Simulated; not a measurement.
## Electronic structure of CH$_{6}$AlClSi (SMILES C[SiH]([AlH2])Cl) in real space

```yaml
atoms:
  - { symbol: C, position_ang: [-1.0112, 1.2589, -0.0062] }
  - { symbol: Si, position_ang: [-0.3384, -0.4162, -0.5054] }
  - { symbol: Al, position_ang: [1.8231, -1.0110, 0.5209] }
  - { symbol: Cl, position_ang: [-1.7536, -1.8523, 0.0154] }
  - { symbol: H, position_ang: [-1.1528, 1.3230, 1.0744] }
  - { symbol: H, position_ang: [-0.3169, 2.0470, -0.3111] }
  - { symbol: H, position_ang: [-1.9735, 1.4396, -0.4903] }
  - { symbol: H, position_ang: [-0.2561, -0.4608, -1.9952] }
  - { symbol: H, position_ang: [1.9682, -2.2846, 1.4560] }
  - { symbol: H, position_ang: [3.0945, -0.0947, 0.2445] }
```

Geometry: PBE0-D4/def2-TZVP.

These are results of an electronic-structure code, RKS PBE0-D4/def2-TZVPP, not measurements.

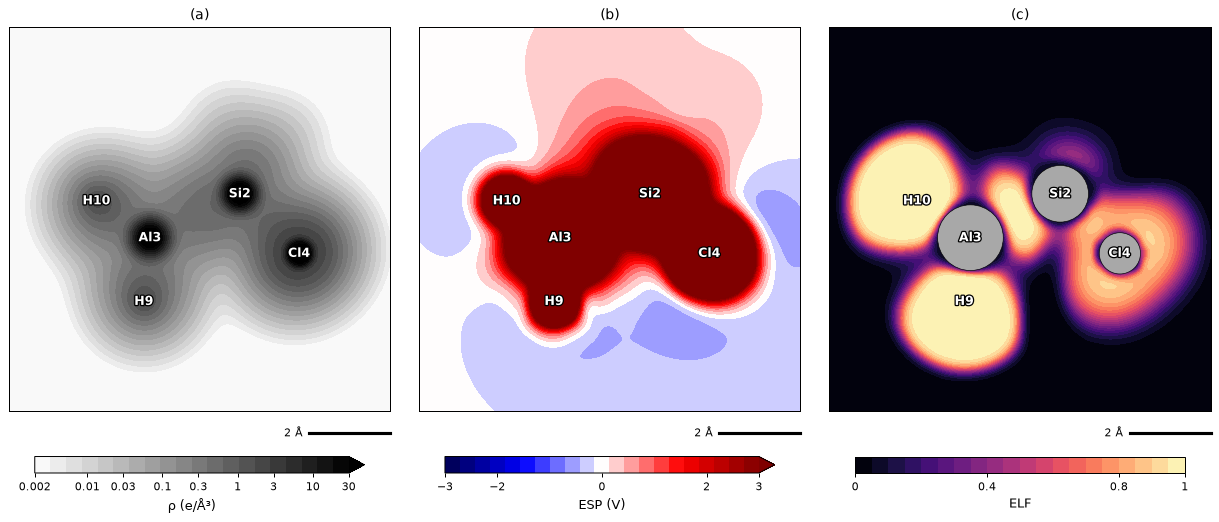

Figure 1. (a) electron density; (b) electrostatic potential; (c) electron localisation function on the plane of atoms Al3, Si2 and Cl4. Grey discs cover the atomic cores in the ELF map.

### Read the bonding off the picture.

The plane passes through Si, Al, Cl and H nuclei. Si–Cl (2.08 Å): ρ is about 0.85 e/Å³ halfway; the ELF peaks at about 0.85 between the atoms, as expected for a polar covalent bond. Al–Si (2.47 Å): ρ at the midpoint is about 0.51 e/Å³; the ELF peaks at about 1 between the atoms; localised, covalent bonding. Al–H (1.59 Å): ρ at the midpoint is about 0.55 e/Å³; the ELF climbs to about 1 towards the hydrogen. The ELF also peaks beside Cl4, away from the bonds: lone-pair regions. In this plane, outside the dense part of the molecule, the potential is most negative (−0.6 V) near Cl4.

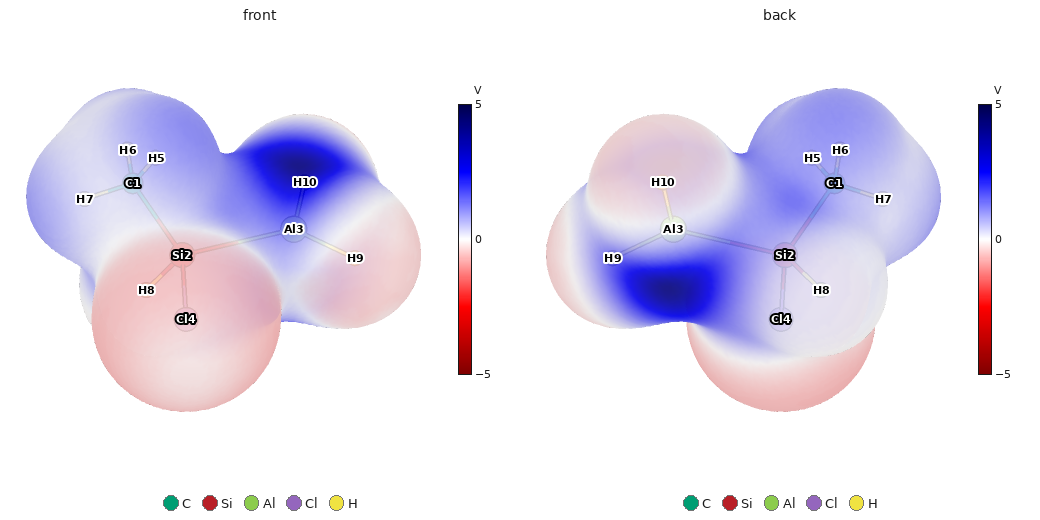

Figure 2. The molecular electrostatic potential painted on the density surface at 0.002 e/bohr³, seen from the front and from behind; the colour scale runs from red (negative) to blue (positive).

### Where is the surface potential most negative and most positive?

The most negative region (about −0.6 V) lies over Cl4, the most positive (about +4.0 V) over Al3.

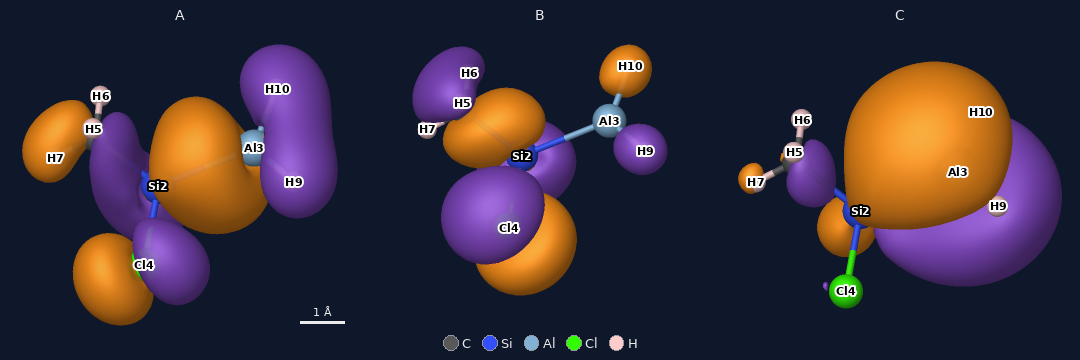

Figure 3. Three frontier orbitals at ±0.06 Å⁻³ᐟ² (orange and purple are the two phases), in no order.

### Which picture is the HOMO−1, the HOMO and the LUMO?

B is the HOMO−1 (−8.59 eV). Its weight (Hirshfeld) is mainly on Cl4 (about 55 %), Si2 (about 15 %), C1 (about 10 %) and H8 (about 10 %). A is the HOMO (−7.32 eV). Its weight (Hirshfeld) is mainly on Si2 (about 30 %), Al3 (about 25 %), Cl4 (about 20 %) and H10 (about 5 %). C is the LUMO (−2.21 eV). Its weight (Hirshfeld) is mainly on Al3 (about 70 %) and Si2 (about 15 %).

### What is the HOMO–LUMO gap?

5.11 eV between the orbital energies.

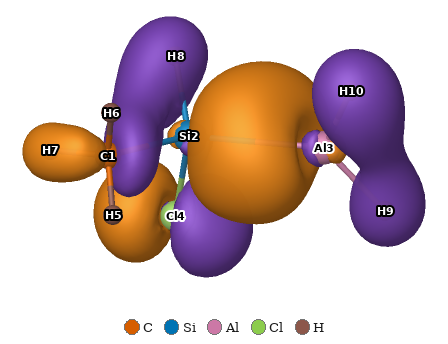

Figure 4. The HOMO at ±0.1 Å⁻³ᐟ² (orange and purple are the two phases), seen from one side.

### What is the character of this orbital?

Its weight (Hirshfeld) is mainly on Si2 (about 30 %), Al3 (about 25 %), Cl4 (about 20 %) and H10 (about 5 %). Its energy is −7.32 eV.

The PBE0-D4/def2-TZVPP single point behind this (10 atoms in its input) took 5.5 s of wall time on 2 threads of Arm Neoverse V1. Launch command: `dft run in.yaml --threads 2 --pin off --events-out ev --progress --plain --max-ram 4352MiB`. The host was shared, and the program was a development build.
